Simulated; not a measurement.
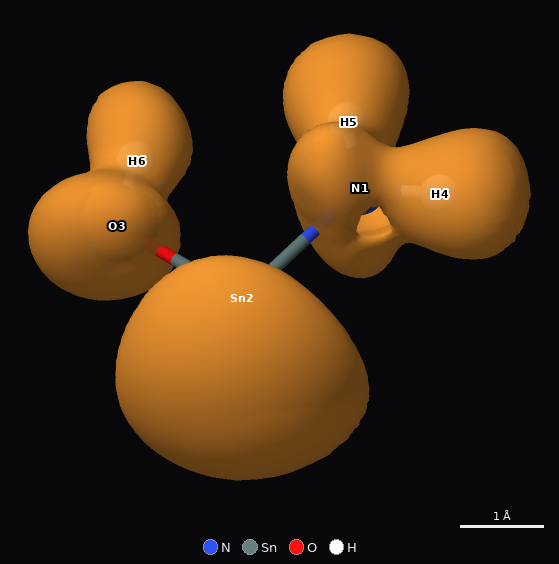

H3NOSn (SMILES [NH2][Sn][OH]). Isosurface of the electron localisation function at 0.75 (orange), seen at a tilt. Core shells and regions of very low density are left out.

Core potentials replace the inner electrons of Sn.

Level of theory: RKS PBE0-D4/def2-SVP.

Input file:

```
crystal:
  periodic: [false, false, false]
  atoms:
    - { symbol: "N", position_ang: [-0.9875, -0.2306, -0.9053] }
    - { symbol: Sn, position_ang: [0.2815, -1.289, 0.2173] }
    - { symbol: O, position_ang: [1.5647, -0.0659, 1.051] }
    - { symbol: H, position_ang: [-0.96619, -0.65577, -1.91738] }
    - { symbol: H, position_ang: [-1.99056, -0.41422, -0.5723] }
    - { symbol: H, position_ang: [1.044, 0.6504, 1.4897] }
basis:
  gaussian: { orbitals: def2-SVP }
hamiltonian:
  xc: pbe0
  dispersion: d4
relax:
  f_tol: 0.015
  max_steps: 40
output:
  orbitals: {}
```

Run with:

```sh
dft run input.yaml --threads 1 --pin off --max-ram 2048MiB --backend cpu --events-out ev --progress --plain --runs-dir out
```

The fields are those of the relaxed geometry.

**Identify the bonds, lone pairs and shells in this picture.**

At this value the surface marks out one lobe on Sn, pointing away from the bonds (lone pairs), one joined region spread over several atoms (H, N), in which their bonds and any lone pairs are merged and one joined region spread over several atoms (H, O), in which their bonds and any lone pairs are merged.

Values along some short contacts:
Sn–O (2.00 Å): the ELF peaks at about 0.85 in the valence shell of O, 0.6 Å from its nucleus, and drops to about 0.10 between the two atoms. Sn–N (2.04 Å): the ELF peaks at about 0.90 in the valence shell of N, 0.6 Å from its nucleus, and drops to about 0.15 between the two atoms.

Cost: the PBE0-D4/def2-SVP relaxation behind this (6 atoms in its input) took 2.3 min of wall time on one thread of Intel Xeon at 2.5 GHz (Skylake/Cascade Lake), with a peak memory of 0.15 GiB. The host was shared, so the time is rough. The program was a development build.
